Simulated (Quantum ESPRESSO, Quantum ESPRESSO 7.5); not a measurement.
## Conductance against width: CaO(001) barriers between ZrN(100) leads

How fast does transmission decay with width? The series: CaO(001) barriers between ZrN(100) leads.

Program: Quantum ESPRESSO 7.5. Level of theory: plane-wave DFT, PBE, PseudoDojo norm-conserving pseudopotentials. Results are calculated unless marked as measured.

## (1) The starting structure

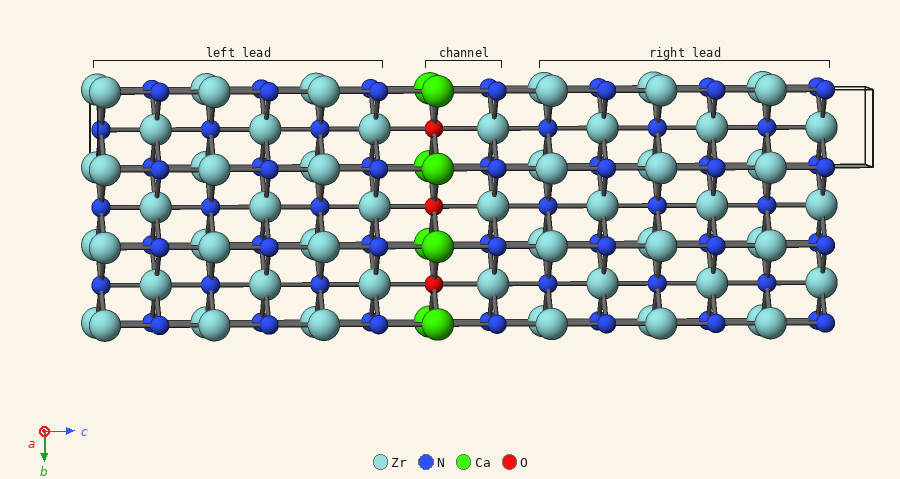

The cell as given, from the side, with the c axis across the page (zirconium light teal, nitrogen blue, calcium green, oxygen red). 1×3×1 cells are drawn. Some periodic images of atoms are drawn too.

The cell holds 28 atoms: 13 Zr, 13 N, 1 Ca and 1 O. Its edges and angles: a = 3.253 Å, b = 3.253 Å, c = 32.579 Å, α = 90.0°, β = 90.0°, γ = 90.0°. It derives from CaO. Regions: left lead, 12 atoms (6 Zr and 6 N); channel, 4 atoms (1 Ca, 1 O, 1 Zr and 1 N); right lead, 12 atoms (6 Zr and 6 N). The structure is stacked along c, and the current runs across the ab planes.

This run has no spin polarisation although its electron count is odd. A spin-polarised state was not tried and may lie lower.

## (2) SCF with pw.x, 1 layer

One periodic cell holds a stretch of lead, the junction and more lead; the atoms stay as built.

Input file j0.scf.in:

```
&control
  prefix = 'j0.scf'
  outdir = './out'
  pseudo_dir = './pseudo'
  calculation = 'scf'
  tprnfor = .true.
/
&system
  ibrav = 0
  nat = 28
  ntyp = 4
  ecutwfc = 72
  ecutrho = 288
  occupations = 'smearing'
  smearing = 'mv'
  degauss = 0.01
/
&electrons
  conv_thr = 1e-07
  mixing_beta = 0.25
  electron_maxstep = 120
  mixing_mode = 'local-TF'
/
ATOMIC_SPECIES
  Zr  91.2240  Zr.dojo-sr-pbe-0.4.1-standard.upf
  N   14.0070  N.dojo-sr-pbe-0.4.1-standard.upf
  Ca  40.0780  Ca.dojo-sr-pbe-0.4.1-standard.upf
  O   15.9990  O.dojo-sr-pbe-0.4.1-standard.upf
CELL_PARAMETERS angstrom
  3.25269119345812 0.00000000000000 0.00000000000000
  0.00000000000000 3.25269119345812 0.00000000000000
  0.00000000000000 0.00000000000000 32.57910926275992
ATOMIC_POSITIONS crystal
  Zr  0.000000000000 0.000000000000 0.000000000000
  N   0.500000000000 0.500000000000 0.000000000000
  Zr  0.500000000000 0.500000000000 0.070597387468
  N   0.000000000000 0.000000000000 0.070597387468
  Zr  0.000000000000 0.000000000000 0.141194774937
  N   0.500000000000 0.500000000000 0.141194774937
  Zr  0.500000000000 0.500000000000 0.211792162405
  N   0.000000000000 0.000000000000 0.211792162405
  Zr  0.000000000000 0.000000000000 0.282389549874
  N   0.500000000000 0.500000000000 0.282389549874
  Zr  0.500000000000 0.500000000000 0.352986937342
  N   0.000000000000 0.000000000000 0.352986937342
  Ca  0.000000000000 0.000000000000 0.429402612532
  O   0.500000000000 0.500000000000 0.429402612532
  Zr  0.500000000000 0.500000000000 0.505818287721
  N   0.000000000000 0.000000000000 0.505818287721
  Zr  0.000000000000 0.000000000000 0.576415675189
  N   0.500000000000 0.500000000000 0.576415675189
  Zr  0.500000000000 0.500000000000 0.647013062658
  N   0.000000000000 0.000000000000 0.647013062658
  Zr  0.000000000000 0.000000000000 0.717610450126
  N   0.500000000000 0.500000000000 0.717610450126
  Zr  0.500000000000 0.500000000000 0.788207837595
  N   0.000000000000 0.000000000000 0.788207837595
  Zr  0.000000000000 0.000000000000 0.858805225063
  N   0.500000000000 0.500000000000 0.858805225063
  Zr  0.500000000000 0.500000000000 0.929402612532
  N   0.000000000000 0.000000000000 0.929402612532
K_POINTS automatic
  7 7 1 0 0 0
```

Launch:

```sh
OMP_NUM_THREADS=1 mpirun -n 8 pw.x -nk 2 -in j0.scf.in > j0.scf.out
```

Log:

```text
Program PWSCF v.7.5 starts
[citation notice left out]

     Parallel version (MPI & OpenMP), running on       8 processor cores
     Number of MPI processes:                 8
     Threads/MPI process:                     1

     MPI processes distributed on     1 nodes
[...]
Current dimensions of program PWSCF are:
     Max number of different atomic species (ntypx) = 10
     Max number of k-points (npk) =  40000
     Max angular momentum in pseudopotentials (lmaxx) =  4
     Message from routine setup:
     using ibrav=0 with symmetry is DISCOURAGED, use correct ibrav instead

     K-points division:     npool     =       2
     R & G space division:  proc/nbgrp/npool/nimage =       4
     Subspace diagonalization in iterative solution of the eigenvalue problem:
     a serial algorithm will be used

     Parallelization info
     --------------------
     sticks:   dense  smooth     PW     G-vecs:    dense   smooth      PW
     Min         217     217     60                48047    48047    7376
     Max         218     218     61                48070    48070    7421
     Sum         869     869    241               192217   192217   29555

     Using Slab Decomposition

     bravais-lattice index     =            0
     lattice parameter (alat)  =       6.1467  a.u.
     unit-cell volume          =    2326.0630 (a.u.)^3
     number of atoms/cell      =           28
     number of atomic types    =            4
     number of electrons       =       237.00
     number of Kohn-Sham states=          143
     kinetic-energy cutoff     =      72.0000  Ry
     charge density cutoff     =     288.0000  Ry
     scf convergence threshold =      1.0E-07
     mixing beta               =       0.2500
     number of iterations used =            8  local-TF  mixing
     Exchange-correlation= PBE
                           (   1   4   3   4   0   0   0)

     celldm(1)=   6.146696  celldm(2)=   0.000000  celldm(3)=   0.000000
     celldm(4)=   0.000000  celldm(5)=   0.000000  celldm(6)=   0.000000

     crystal axes: (cart. coord. in units of alat)
               a(1) = (   1.000000   0.000000   0.000000 )
               a(2) = (   0.000000   1.000000   0.000000 )
               a(3) = (   0.000000   0.000000  10.016047 )

     reciprocal axes: (cart. coord. in units 2 pi/alat)
               b(1) = (  1.000000  0.000000  0.000000 )
               b(2) = (  0.000000  1.000000  0.000000 )
               b(3) = (  0.000000  0.000000  0.099840 )

     PseudoPot. # 1 for Zr read from file:
     ./pseudo/Zr.dojo-sr-pbe-0.4.1-standard.upf
     Pseudo is Norm-conserving + core correction, Zval = 12.0
     Generated using ONCVPSP code by D. R. Hamann
     Using radial grid of 1622 points,  6 beta functions with:
                l(1) =   0
                l(2) =   0
                l(3) =   1
                l(4) =   1
                l(5) =   2
                l(6) =   2

     PseudoPot. # 2 for N  read from file:
     ./pseudo/N.dojo-sr-pbe-0.4.1-standard.upf
     Pseudo is Norm-conserving + core correction, Zval =  5.0
     Generated using ONCVPSP code by D. R. Hamann
     Using radial grid of 1058 points,  4 beta functions with:
                l(1) =   0
                l(2) =   0
                l(3) =   1
                l(4) =   1

     PseudoPot. # 3 for Ca read from file:
     ./pseudo/Ca.dojo-sr-pbe-0.4.1-standard.upf
     Pseudo is Norm-conserving + core correction, Zval = 10.0
     Generated using ONCVPSP code by D. R. Hamann
     Using radial grid of 1766 points,  6 beta functions with:
                l(1) =   0
                l(2) =   0
                l(3) =   1
                l(4) =   1
                l(5) =   2
                l(6) =   2

     PseudoPot. # 4 for O  read from file:
     ./pseudo/O.dojo-sr-pbe-0.4.1-standard.upf
     Pseudo is Norm-conserving + core correction, Zval =  6.0
     Generated using ONCVPSP code by D. R. Hamann
     Using radial grid of  936 points,  5 beta functions with:
                l(1) =   0
                l(2) =   0
                l(3) =   1
                l(4) =   1
                l(5) =   2

     atomic species   valence    mass     pseudopotential
     Zr               12.00    91.22400     Zr( 1.00)
     N                 5.00    14.00700     N ( 1.00)
     Ca               10.00    40.07800     Ca( 1.00)
     O                 6.00    15.99900     O ( 1.00)

      8 Sym. Ops. (no inversion) found

   Cartesian axes

     site n.     atom                  positions (alat units)
         1        Zr     tau(   1) = (   0.0000000   0.0000000   0.0000000  )
         2        N      tau(   2) = (   0.5000000   0.5000000   0.0000000  )
         3        Zr     tau(   3) = (   0.5000000   0.5000000   0.7071068  )
         4        N      tau(   4) = (   0.0000000   0.0000000   0.7071068  )
         5        Zr     tau(   5) = (   0.0000000   0.0000000   1.4142136  )
         6        N      tau(   6) = (   0.5000000   0.5000000   1.4142136  )
         7        Zr     tau(   7) = (   0.5000000   0.5000000   2.1213203  )
         8        N      tau(   8) = (   0.0000000   0.0000000   2.1213203  )
         9        Zr     tau(   9) = (   0.0000000   0.0000000   2.8284271  )
        10        N      tau(  10) = (   0.5000000   0.5000000   2.8284271  )
        11        Zr     tau(  11) = (   0.5000000   0.5000000   3.5355339  )
        12        N      tau(  12) = (   0.0000000   0.0000000   3.5355339  )
        13        Ca     tau(  13) = (   0.0000000   0.0000000   4.3009169  )
        14        O      tau(  14) = (   0.5000000   0.5000000   4.3009169  )
        15        Zr     tau(  15) = (   0.5000000   0.5000000   5.0663000  )
        16        N      tau(  16) = (   0.0000000   0.0000000   5.0663000  )
        17        Zr     tau(  17) = (   0.0000000   0.0000000   5.7734067  )
        18        N      tau(  18) = (   0.5000000   0.5000000   5.7734067  )
        19        Zr     tau(  19) = (   0.5000000   0.5000000   6.4805135  )
        20        N      tau(  20) = (   0.0000000   0.0000000   6.4805135  )
        21        Zr     tau(  21) = (   0.0000000   0.0000000   7.1876203  )
        22        N      tau(  22) = (   0.5000000   0.5000000   7.1876203  )
        23        Zr     tau(  23) = (   0.5000000   0.5000000   7.8947271  )
        24        N      tau(  24) = (   0.0000000   0.0000000   7.8947271  )
        25        Zr     tau(  25) = (   0.0000000   0.0000000   8.6018339  )
        26        N      tau(  26) = (   0.5000000   0.5000000   8.6018339  )
[...]
11.4552  11.4955  11.5743  11.7438  11.7722  11.7779  11.8283  11.8554
    11.8663  12.0234  12.0389  12.0831  12.0938  12.1052  12.1435  12.1459
    12.1846  12.2014  12.2262  12.2424  12.2749  12.2911  12.3166  12.3496
    12.3962  12.5274  12.5543  12.5617  12.6224  12.8613  12.9805  13.1992
    16.8605  16.8938  16.9752  17.0784  17.2050  17.3851  17.4377  17.4450
    17.4763  17.5702  17.6781  17.6936  17.7923  17.9105  17.9652  18.1006
    18.1727  18.4384  18.5737  18.6043  18.7064  18.7532  18.7822  19.1871
    19.3389  19.3543  19.5193  19.6437  20.0650  20.1528  20.1638

          k = 0.0000 0.4286 0.0000 ( 24026 PWs)   bands (ev):

   -32.6408 -32.6407 -32.5015 -32.5015 -32.4754 -32.4750 -32.4694 -32.4664
   -32.4579 -32.4435 -32.4341 -32.4158 -32.4158 -23.1460 -11.3129 -11.3120
   -11.2914 -11.2867 -11.2339 -11.2307 -11.1815 -11.1787 -11.1240 -11.1173
   -11.0569 -11.0495 -10.9896 -10.7530 -10.7467 -10.6550 -10.5825 -10.5145
   -10.4815 -10.4554 -10.4423 -10.4420 -10.4151 -10.3908 -10.3759 -10.3756
   -10.3643 -10.3516 -10.3472 -10.3392 -10.3305 -10.3238 -10.3230 -10.3202
   -10.3149 -10.2950 -10.2799 -10.2785 -10.2784  -5.2984  -4.3451  -4.0263
    -0.7751   2.2755   2.3448   2.3890   2.4621   2.4766   2.5808   2.6104
     2.7128   2.7341   2.8218   2.8528   2.9696   3.0663   9.5858   9.5873
     9.7073   9.7129   9.9365   9.9604  10.1186  10.1352  10.3100  10.3688
    10.4772  10.4926  10.6236  11.0057  11.4367  11.4591  11.4700  11.4725
    11.4807  11.4917  11.5295  11.5666  11.5968  11.6056  11.6225  11.6665
    11.6723  11.6791  11.7341  11.7440  11.7616  11.8251  11.9216  11.9521
    12.0183  12.0574  12.2063  12.2247  12.2254  12.3867  12.5599  12.5874
    18.1788  18.2023  18.3455  18.3773  18.5228  18.6449  18.7279  18.9061
    18.9360  18.9609  19.0203  19.0886  19.1041  19.1519  19.2172  19.2775
    19.3410  19.3768  19.4226  19.4433  19.4622  19.5092  19.5185  19.5893
    19.6419  19.6965  19.7112  19.7541  19.8363  19.9047  19.9115

          k = 0.1429 0.1429 0.0000 ( 24034 PWs)   bands (ev):

   -32.6719 -32.6718 -32.5681 -32.5667 -32.5371 -32.5198 -32.5026 -32.4839
   -32.4655 -32.4392 -32.4204 -32.4191 -32.4130 -23.1830 -11.0357 -11.0328
   -11.0291 -11.0217 -11.0046 -10.9790 -10.9251 -10.8595 -10.7812 -10.7118
   -10.6821 -10.6772 -10.6589 -10.6535 -10.6400 -10.6177 -10.6064 -10.5865
   -10.5768 -10.5587 -10.5360 -10.5134 -10.5070 -10.4727 -10.4653 -10.4412
   -10.4199 -10.3947 -10.3686 -10.3546 -10.3346 -10.3199 -10.3161 -10.2973
   -10.2878 -10.2778 -10.2731 -10.2489 -10.2449  -4.5342  -4.3968  -4.2123
    -1.5216   1.2874   1.3756   1.5227   1.6865   1.7101   1.7771   1.8361
     1.8814   1.9477   2.0301   2.0377   2.1412   2.2507  10.8021  10.8419
    10.9941  11.0595  11.1980  11.3716  11.6690  11.7410  11.8292  11.9694
    12.1032  12.1610  12.2191  12.2234  12.2555  12.2720  12.3067  12.3129
    12.3900  12.4268  12.4469  12.4891  12.5612  12.5649  12.5666  12.5948
    12.5980  12.6232  12.6627  12.7310  12.7370  12.8386  12.9272  12.9842
    13.1811  13.2643  13.3281  13.3715  13.6014  13.7039  13.8548  13.8693
    15.9411  15.9427  15.9813  16.0575  16.1686  16.2661  16.3439  16.4850
    16.6791  16.6942  16.9592  17.1549  17.3747  17.4550  17.6677  17.7581
    17.8677  17.9871  18.0659  18.1495  18.4014  18.5722  18.7946  18.8071
    19.0020  19.0667  19.2688  19.3155  19.5683  19.5746  19.7078

          k = 0.1429 0.2857 0.0000 ( 23964 PWs)   bands (ev):

   -32.6502 -32.6501 -32.5307 -32.5302 -32.5017 -32.4915 -32.4801 -32.4680
   -32.4553 -32.4338 -32.4149 -32.4123 -32.4121 -23.1568 -11.1078 -11.1033
   -11.0891 -11.0866 -11.0412 -11.0403 -11.0032 -10.9862 -10.9457 -10.9332
   -10.8685 -10.8641 -10.8006 -10.7870 -10.7367 -10.7224 -10.6736 -10.6378
   -10.6145 -10.5785 -10.5519 -10.5306 -10.5258 -10.4827 -10.4805 -10.4420
   -10.4367 -10.4009 -10.3925 -10.3685 -10.3642 -10.3573 -10.3360 -10.3357
   -10.3271 -10.3172 -10.3120 -10.2876 -10.2872  -4.9065  -4.3631  -4.1982
    -1.1756   1.7234   1.8036   1.9378   2.0117   2.0563   2.1127   2.1731
     2.2434   2.2830   2.3780   2.3858   2.5015   2.6044  10.3401  10.3454
    10.4782  10.4948  10.7295  10.7644  10.9112  10.9273  11.1263  11.1701
    11.2322  11.2724  11.4226  11.5933  11.6986  11.6997  11.7284  11.8148
    11.8486  11.9853  12.0295  12.1391  12.1652  12.1941  12.2067  12.2312
    12.2338  12.2521  12.2856  12.2866  12.3202  12.4518  12.4530  12.5549
    12.6933  12.7050  12.8423  12.9032  13.0890  13.1368  13.1921  13.3531
    15.8173  16.0705  16.3956  17.0162  17.4007  17.4688  17.5031  17.5836
    17.6869  17.8070  17.9780  18.1212  18.2162  18.3074  18.6402  18.7448
    18.8465  18.8538  18.9121  18.9832  19.0572  19.0692  19.0955  19.1250
    19.1582  19.2917  19.3179  19.5198  19.5660  19.5844  19.7797

[...]
the Fermi energy is    17.0863 ev

!    total energy              =   -1699.92871699 Ry
     estimated scf accuracy    <       0.00000003 Ry
     smearing contrib. (-TS)   =       0.00095700 Ry
     internal energy E=F+TS    =   -1699.92967399 Ry

     The total energy is F=E-TS. E is the sum of the following terms:
     one-electron contribution =    -132.51119143 Ry
     hartree contribution      =     213.43272380 Ry
     xc contribution           =    -364.89594021 Ry
     ewald contribution        =   -1415.95526615 Ry

     convergence has been achieved in  18 iterations

     Forces acting on atoms (cartesian axes, Ry/au):

     atom    1 type  1   force =     0.00000000    0.00000000   -0.00098472
     atom    2 type  2   force =     0.00000000    0.00000000    0.00071077
     atom    3 type  1   force =     0.00000000    0.00000000    0.00042596
     atom    4 type  2   force =     0.00000000    0.00000000    0.00005851
     atom    5 type  1   force =     0.00000000    0.00000000   -0.00568614
     atom    6 type  2   force =     0.00000000    0.00000000    0.00427033
     atom    7 type  1   force =     0.00000000    0.00000000    0.00530613
     atom    8 type  2   force =     0.00000000    0.00000000   -0.00556209
     atom    9 type  1   force =     0.00000000    0.00000000    0.00399183
     atom   10 type  2   force =     0.00000000    0.00000000    0.01189469
     atom   11 type  1   force =     0.00000000    0.00000000   -0.02381547
     atom   12 type  2   force =     0.00000000    0.00000000    0.02256892
     atom   13 type  3   force =     0.00000000    0.00000000    0.00000032
     atom   14 type  4   force =     0.00000000    0.00000000    0.00005126
     atom   15 type  1   force =     0.00000000    0.00000000    0.02381223
     atom   16 type  2   force =     0.00000000    0.00000000   -0.02257329
     atom   17 type  1   force =     0.00000000    0.00000000   -0.00399670
     atom   18 type  2   force =     0.00000000    0.00000000   -0.01189803
     atom   19 type  1   force =     0.00000000    0.00000000   -0.00530910
     atom   20 type  2   force =     0.00000000    0.00000000    0.00555780
     atom   21 type  1   force =     0.00000000    0.00000000    0.00568272
     atom   22 type  2   force =     0.00000000    0.00000000   -0.00427388
     atom   23 type  1   force =     0.00000000    0.00000000   -0.00043105
     atom   24 type  2   force =     0.00000000    0.00000000   -0.00006195
     atom   25 type  1   force =     0.00000000    0.00000000    0.00098152
     atom   26 type  2   force =     0.00000000    0.00000000   -0.00071587
     atom   27 type  1   force =     0.00000000    0.00000000   -0.00000272
     atom   28 type  2   force =     0.00000000    0.00000000   -0.00000196

     Total force =     0.051872     Total SCF correction =     0.000367

[...]
=------------------------------------------------------------------------------=
   JOB DONE.
=------------------------------------------------------------------------------=
```

Elapsed: 4.5 min, on 8 MPI ranks of Arm Neoverse V1, shared host; peak memory 1.9 GiB.

Read from the output:

```
free energy  : -23128.7085 eV
Fermi energy : 17.09 eV
```

The run needed 18 iterations to bring the estimated error under 1e-07 Ry; the largest force on any atom, held or free, is 0.61 eV/Å.

(Part 1 of 4 ends here.)

[Logs are printed without paths, hosts, clocks, repeated set-up lines and the standing remarks that a program may print on its own settings, such as how far it seeks lower states.]

[Hosts, paths, dates, database ids (printed as entryN), source tags and the programs' standing remarks are cut or masked in the printed files.]

[Maps of the electrostatic potential energy from the unnamed code leave out the sawtooth potential of an applied field or a dipole correction, so their vacuum need not be flat; planar profiles and work functions include it.]
